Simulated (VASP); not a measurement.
**AlNi (Pm-3m) under uniaxial stress along [001]**

How do stress and energy of AlNi follow uniaxial stress along [001]?

Calculated with VASP 6.6.1; PBEsol, no spin polarisation; plane waves and PAW (Ni, Al); cell typed or built by script, in the first sound run; inputs show where later runs differ.

## Step 1: The structure

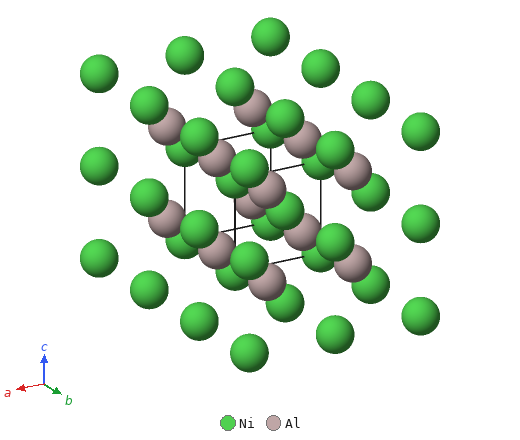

The cell as given, from a free direction (nickel green, aluminium light grey). 2×3×2 cells are drawn. Some periodic images of atoms are drawn too.

Coordinates:

```xyz
2
Lattice="2.8870 0.0000 0.0000 0.0000 2.8870 0.0000 0.0000 0.0000 2.8870" Properties=species:S:1:pos:R:3 pbc="T T T"
Ni    0.0000    0.0000    0.0000
Al    1.4435    1.4435    1.4435
```

## Step 2: Relax the crystal, PBEsol

The series starts from the cell that this level prefers, so that zero strain is near zero stress.

This step took 2 runs in a row; the last is shown.

Level: PBEsol, no spin polarisation; plane waves and PAW (Ni, Al); cell typed or built by script.

INCAR reads:

```
SYSTEM = AlNi
PREC = Accurate
ENCUT = 450
EDIFF = 1E-07
NELM = 120
ISMEAR = 1
SIGMA = 0.15
LREAL = .FALSE.
ALGO = Normal
GGA = PS
NBANDS = 12
LASPH = .TRUE.
LORBIT = 11
LWAVE = .FALSE.
LCHARG = .FALSE.
KPAR = 8
IBRION = 2
NSW = 40
ISIF = 3
EDIFFG = -0.005
POTIM = 0.4
```

POSCAR reads:

```
AlNi
1.0
    2.8626710627      0.0000000000      0.0000000000
    0.0000000000      2.8626710627      0.0000000000
    0.0000000000      0.0000000000      2.8626710627
Ni Al
1 1
Direct
    0.0000000000      0.0000000000      0.0000000000
    0.5000000000      0.5000000000      0.5000000000
```

KPOINTS reads:

```
Automatic mesh
0
Gamma
17 17 17
0 0 0
```

Potentials, in the order of the species: Ni and Al (PBE family, release 64).

Command:

```bash
$ mpirun -np 8 vasp_std
```

The program printed:

```text
[banner, memory and clock lines left out]
running    8 mpi-ranks, on    1 nodes
[...]
|                                                                             |
|           W    W    AA    RRRRR   N    N  II  N    N   GGGG   !!!           |
|           W    W   A  A   R    R  NN   N  II  NN   N  G    G  !!!           |
|           W    W  A    A  R    R  N N  N  II  N N  N  G       !!!           |
|           W WW W  AAAAAA  RRRRR   N  N N  II  N  N N  G  GGG   !            |
|           WW  WW  A    A  R   R   N   NN  II  N   NN  G    G                |
|           W    W  A    A  R    R  N    N  II  N    N   GGGG   !!!           |
|                                                                             |
|     For optimal performance we recommend to set                             |
|       NCORE = 2 up to number-of-cores-per-socket                            |
|     NCORE specifies how many cores store one orbital (NPAR=cpu/NCORE).      |
|     This setting can greatly improve the performance of VASP for DFT.       |
[...]
|     You enforced a specific xc type in the INCAR file but a different       |
|     [... a line on the potential file left out ...]
|     I HOPE YOU KNOW WHAT YOU ARE DOING!                                     |
|                                                                             |

 LDA part: xc-table for (Slater+PW92), standard interpolation
 POSCAR, INCAR and KPOINTS ok, starting setup
[...]
entering main loop
       N       E                     dE             d eps       ncg     rms          rms(c)
DAV:   1     0.360746462891E+02    0.36075E+02   -0.51243E+03  4056   0.102E+03
DAV:   2    -0.118390424803E+02   -0.47914E+02   -0.44430E+02  4060   0.183E+02
DAV:   3    -0.132063159234E+02   -0.13673E+01   -0.13505E+01  4784   0.368E+01
DAV:   4    -0.132256696191E+02   -0.19354E-01   -0.19347E-01  4468   0.395E+00
[...]
DAV:  12    -0.115859556354E+02    0.11136E-05   -0.38041E-06  5168   0.320E-02    0.358E-03
DAV:  13    -0.115859552586E+02    0.37679E-06   -0.13068E-07  2884   0.330E-03    0.179E-03
DAV:  14    -0.115859552622E+02   -0.35463E-08   -0.58600E-08  2408   0.206E-03
   1 F= -.11585955E+02 E0= -.11585940E+02  d E =-.115860E+02
[...]
reached required accuracy - stopping structural energy minimisation
```

Wall time 3 s (8 MPI ranks of Intel Xeon 6975P-C (Granite Rapids), shared host); peak memory 1.2 GiB; 20 s of CPU time.

Lines that name or quote the potential files are left out of all logs, and their timing lines are given in words.

From OUTCAR (step 2):

```text
  Total       -0.0053875     -0.0053875     -0.0053875     -0.0000000     -0.0000000      0.0000000
  in kB       -0.3679482     -0.3679482     -0.3679482     -0.0000000     -0.0000000      0.0000000
  external PRESSURE =      -0.3679482 kB  Pullay stress =       0.0000000 kB

 POSITION                                       TOTAL-FORCE (eV/Angst)
 -----------------------------------------------------------------------------------
      0.00000      0.00000      0.00000         0.000000      0.000000      0.000000
      1.43134      1.43134      1.43134         0.000000      0.000000      0.000000
 -----------------------------------------------------------------------------------
    total drift:                                0.000000      0.000000      0.000000

  FREE ENERGIE OF THE ION-ELECTRON SYSTEM (eV)
  ---------------------------------------------------
  free  energy   TOTEN  =       -11.5859552622 eV

  energy  without entropy=      -11.5859090003  energy(sigma->0) =      -11.58593984

 reached required accuracy - stopping structural energy minimisation

[... 3 further parts left out ...]
[key lines of the parts left out:]
E-fermi :  10.1375
```

Numbers from this step:

| Property | Result |
| --- | --- |
| energy(sigma→0) of the program | -11.5859 eV |
| stress, compression positive | xx, yy, zz -0.04, -0.04, -0.04 GPa |
| volume | 23.459 Å³ |
| ionic steps | 1 |

## Step 3: Strain across the axis, PBEsol

One member in full: the axis is strained by 1.5 %, and the two directions across it are strained alike until their mean stress is under 0.012 GPa or five steps are spent.

This step took 3 runs, each at a new trial strain with the atoms of the one before; the last is shown.

Level: PBEsol, no spin polarisation; plane waves and PAW (Ni, Al); cell typed or built by script.

Changes to INCAR since step 2:

```diff
@@ -15,7 +15,7 @@
 LCHARG = .FALSE.
-KPAR = 8
-IBRION = 2
-NSW = 40
-ISIF = 3
-EDIFFG = -0.005
-POTIM = 0.4
+KPAR = 2
+IBRION = 1
+NSW = 25
+ISIF = 2
+EDIFFG = -0.004
+POTIM = 0.3
```

POSCAR reads:

```
AlNi
1.0
    2.8456706320      0.0000000000      0.0000000000
    0.0000000000      2.8456706320      0.0000000000
    0.0000000000      0.0000000000      2.9056111290
Ni Al
1 1
Direct
    0.0000000000      0.0000000000      0.0000000000
    0.5000000000      0.5000000000      0.5000000000
```

KPOINTS is that of step 2.

Command:

```bash
$ mpirun -np 2 vasp_std
```

The program printed:

```text
[banner, memory and clock lines left out]
running    2 mpi-ranks, on    1 nodes
[...]
[... a notice as in an earlier step ...]

 LDA part: xc-table for (Slater+PW92), standard interpolation
 POSCAR, INCAR and KPOINTS ok, starting setup
[...]
entering main loop
       N       E                     dE             d eps       ncg     rms          rms(c)
DAV:   1     0.375228204806E+02    0.37523E+02   -0.51127E+03  9912   0.102E+03
DAV:   2    -0.118044525328E+02   -0.49327E+02   -0.45635E+02  9984   0.185E+02
DAV:   3    -0.132033354977E+02   -0.13989E+01   -0.13854E+01 11820   0.375E+01
DAV:   4    -0.132230609612E+02   -0.19725E-01   -0.19719E-01 11008   0.399E+00
[...]
DAV:  12    -0.115842885434E+02    0.10112E-05   -0.36503E-06 12876   0.308E-02    0.389E-03
DAV:  13    -0.115842881298E+02    0.41366E-06   -0.14131E-07  7212   0.371E-03    0.163E-03
DAV:  14    -0.115842881342E+02   -0.44538E-08   -0.54643E-08  5812   0.207E-03
   1 F= -.11584288E+02 E0= -.11584301E+02  d E =-.115843E+02
 BRION: g(F)=  0.000E+00 g(S)=  0.000E+00
 reached required accuracy - stopping structural energy minimisation
```

Wall time 14 s (2 MPI ranks); peak memory 0.39 GiB; 27 s of CPU time.

Parts of OUTCAR (step 3):

```text
  Total       -0.0001755     -0.0001755     -0.2344632      0.0000000      0.0000000      0.0000000
  in kB       -0.0119470     -0.0119470    -15.9653495      0.0000000      0.0000000      0.0000000
  external PRESSURE =      -5.3297478 kB  Pullay stress =       0.0000000 kB

 POSITION                                       TOTAL-FORCE (eV/Angst)
 -----------------------------------------------------------------------------------
      0.00000      0.00000      0.00000         0.000000      0.000000      0.000000
      1.42284      1.42284      1.45281         0.000000      0.000000      0.000000
 -----------------------------------------------------------------------------------
    total drift:                               -0.000000      0.000000      0.000000

  FREE ENERGIE OF THE ION-ELECTRON SYSTEM (eV)
  ---------------------------------------------------
  free  energy   TOTEN  =       -11.5842881342 eV

  energy  without entropy=      -11.5843252555  energy(sigma->0) =      -11.58430051

[... 1 part as in an earlier step ...]

[... 3 further parts left out ...]
[key lines of the parts left out:]
E-fermi :  10.1041
```

Read from the output:

```
energy(sigma→0) of the program : -11.5843 eV
stress, compression positive   : xx, yy, zz 0.00, 0.00, -1.60 GPa
ionic steps                    : 1
```

## Step 4: The whole series

The other members went through these steps as far as the tables show, with the same cutoff and, step by step, the same mesh; 27 runs are not shown. The session took 0.23 core hours (wall time by ranks) on a shared machine.

```tsv
strain along the axis (%)	strain across the axis (%)	stress along the axis, tension positive (GPa)	energy above the unstrained row (meV/atom)
-2.000	0.803	-2.178	1.461
-1.500	0.602	-1.567	0.801
-1.000	0.398	?	?
-0.500	0.193	-0.497	0.089
0	-0.010	0.007	0.000
0.500	-0.209	0.523	0.082
1.000	-0.403	1.061	0.351
1.500	-0.594	1.597	0.818
2.000	-0.787	2.075	1.489
```

## Step 5: Stress from the known rows

A least-squares parabola through the 8 rows shown, with e the strain in %: stress = − 0.01440 e² + 1.058 e + 0.02059 (GPa), r.m.s. residual 0.019 GPa.

For the withheld row, e = -1, the fit gives -1.052 GPa.

## Step 6: Prediction against calculation

The calculation gives -1.014 GPa, so the prediction is 0.038 GPa too low, within twice the residual of the fit.

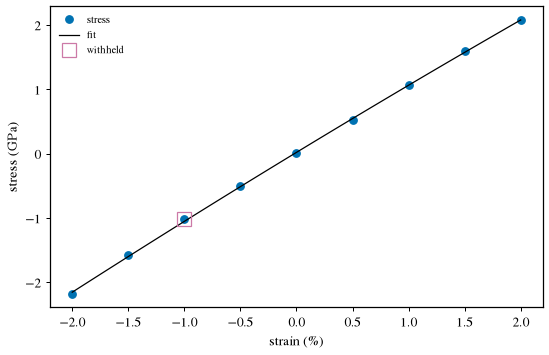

The rows, the fit and the withheld row.

Slopes at zero strain, from cubics through all rows: strain ratio -0.401, stress over strain 103 GPa.

## Step 7: Outcome

```yaml
error_of_the_predicted_stress: -0.038 GPa
poisson_ratio: 0.401
young_s_modulus_along_the_axis: 103 GPa
```

**Reading.** As a check, the curvature of the energy gives 95 GPa for the same modulus (energy per volume = E/2 × strain²), 8 % from the slope of the stress. These are static values: temperature and zero-point motion are left out. In a metal the slopes also depend on mesh and smearing, which were held through the series.

[Lines on the potential files, build, host, timing and source positions are cut from VASP's logs without a mark.]

[Logs are printed without paths, hosts, clocks, repeated set-up lines and the standing remarks that a program may print on its own settings, such as how far it seeks lower states.]

[Hosts, paths, dates, database ids (printed as entryN), source tags and the programs' standing remarks are cut or masked in the printed files.]

[In band tables of VASP the shares of atoms and orbitals are scaled to a sum of 1 inside the atoms' spheres.]
